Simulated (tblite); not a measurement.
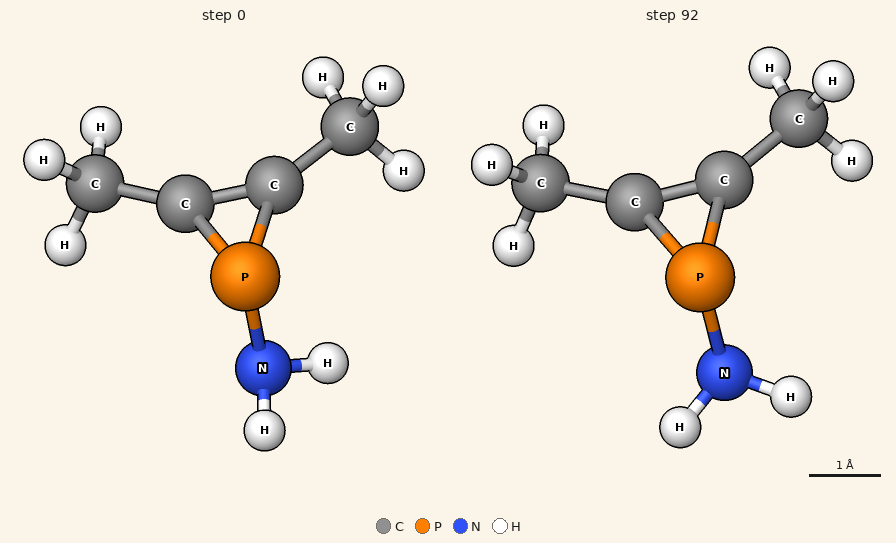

The structure of C4H8NP before (left) and after (right) a relaxation, at one scale.

Style: ball-and-stick. Shown at a tilt.

Level of theory: GFN2-xTB geometry optimisation, gas phase in tblite. 

> What changed between the two?

The atom that moves furthest after the best rigid fit is an H atom (0.77 Å). Largest moves by element: H 0.77 Å, N 0.20 Å, C 0.13 Å, P 0.10 Å. Among the contacts that change: C–P 1.768 → 1.839 Å, N–P 1.689 → 1.742 Å, C–C 1.438 → 1.470 Å, C–C 1.292 → 1.310 Å. Bond angles that change, for instance: C–P–N 96.5° → 99.8°, H–C–H 106.9° → 109.1°. Among other motions, torsion angles change about N–P by about 45°. The energy falls by 22.1 kJ/mol in 92 geometry steps.
